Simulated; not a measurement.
# BH3O2···H···Cl: what the fields show

```xyz
8

B    -0.0628   -0.1955   -0.1336
H     1.2144   -0.6517   -0.1049
O    -0.3484    0.6489   -1.1600
O    -0.8357   -1.2391    0.2425
H     1.1731   -0.0486    0.6362
Cl    0.5035    1.0964    1.6104
H     0.1207    1.4854   -1.1328
H    -1.7648   -1.0959    0.0422
```

A transition-state structure; geometry: PBE0-D4/def2-TZVP.

Level of theory: RKS PBE0-D4/def2-TZVPP.

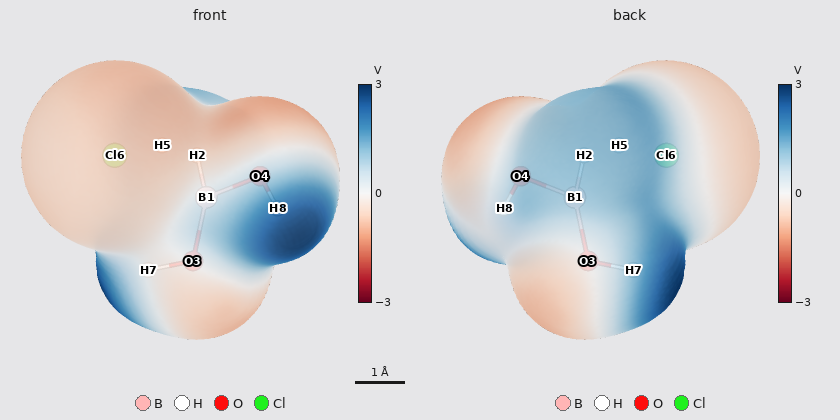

Figure 1. The molecular electrostatic potential painted on the density surface at 0.002 e/bohr³, seen from the front and from behind; the colour scale runs from red (negative) to blue (positive).

Question: Where is the surface potential most negative and most positive?

Answer: The most negative region (about −1.1 V, or −25 kcal/mol for a unit charge) lies over O4, the most positive (about +2.9 V, or +67 kcal/mol for a unit charge) over H7 and H8. O4 is a likely acceptor of a hydrogen bond.

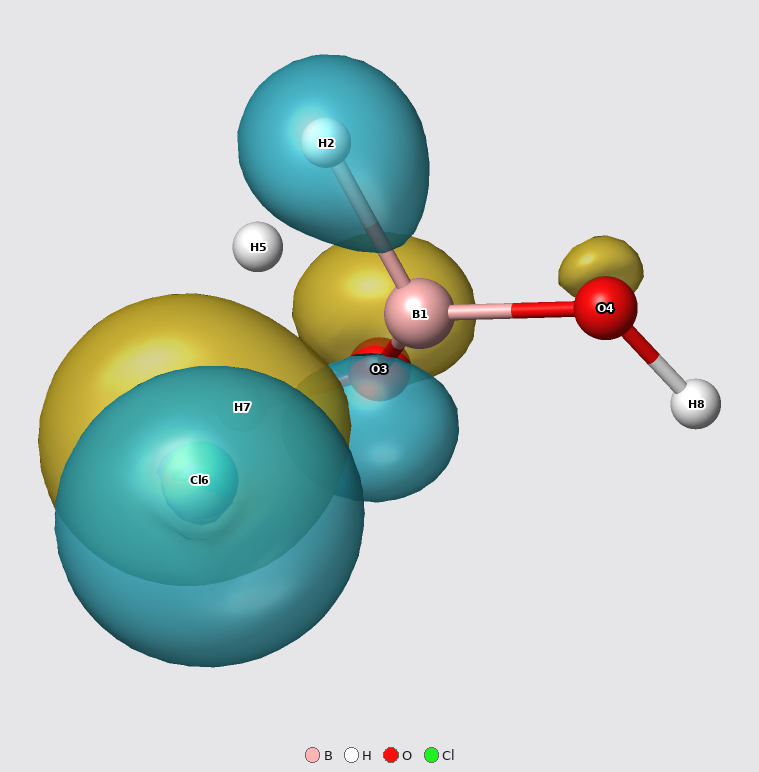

Figure 2. The HOMO−1 at ±0.15 Å⁻³ᐟ² (yellow and cyan are the two phases), seen from one side.

Question: Describe this orbital and give its energy.

Answer: By Hirshfeld shares it lies mainly on Cl6 (about 70 %), O3 (about 15 %) and H2 (about 5 %); largely a lone pair of Cl6. Its energy is −8.71 eV.

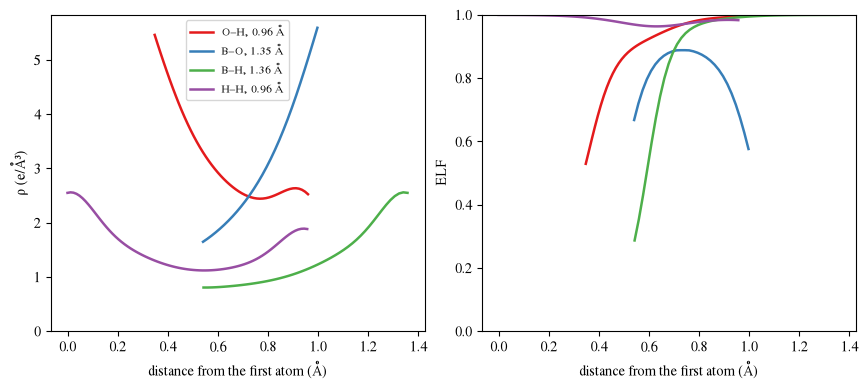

Figure 3. Electron density and ELF along straight lines between neighbouring atoms. The curves leave out the atomic cores.

Question: Compare the contacts.

Answer: O–H (0.96 Å): ρ at the midpoint is about 3.8 e/Å³; the ELF climbs to about 1 towards the hydrogen, as it does in any bond to H; a covalent bond by its length.
B–O (1.35 Å): ρ at the midpoint is about 2.2 e/Å³; the ELF peaks at about 0.90 between the atoms, as expected for a polar covalent bond.
B–H (1.36 Å): the density is about 0.84 e/Å³ at the midpoint; the ELF climbs to about 1 towards the hydrogen.
H2···H5 (0.96 Å): the density falls to about 1.1 e/Å³ on the way; the ELF is about 1 at the midpoint.

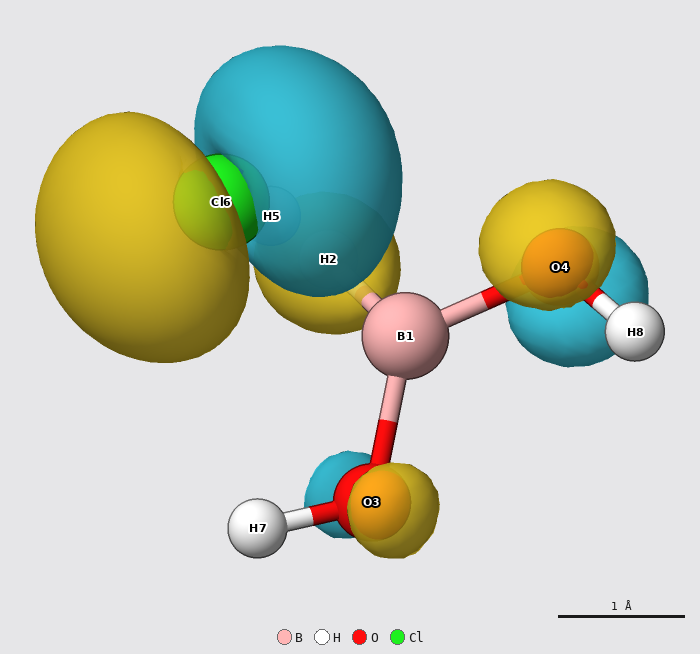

Figure 4. The HOMO at ±0.15 Å⁻³ᐟ² (yellow and cyan are the two phases), seen across its widest extent.

Question: Where does this orbital lie, and at what energy?

Answer: By Hirshfeld shares it lies mainly on Cl6 (about 70 %) and O4 (about 10 %); largely a lone pair of Cl6. Its energy is −8.66 eV.

The PBE0-D4/def2-TZVPP run behind this (8 atoms in its input) needed 3 s of wall time on 2 threads of Arm Neoverse V1. The command was `dft run in.yaml --threads 2 --pin off --events-out ev --progress --plain --max-ram 4352MiB`. The host was shared, so the time is rough. The program was a development build.
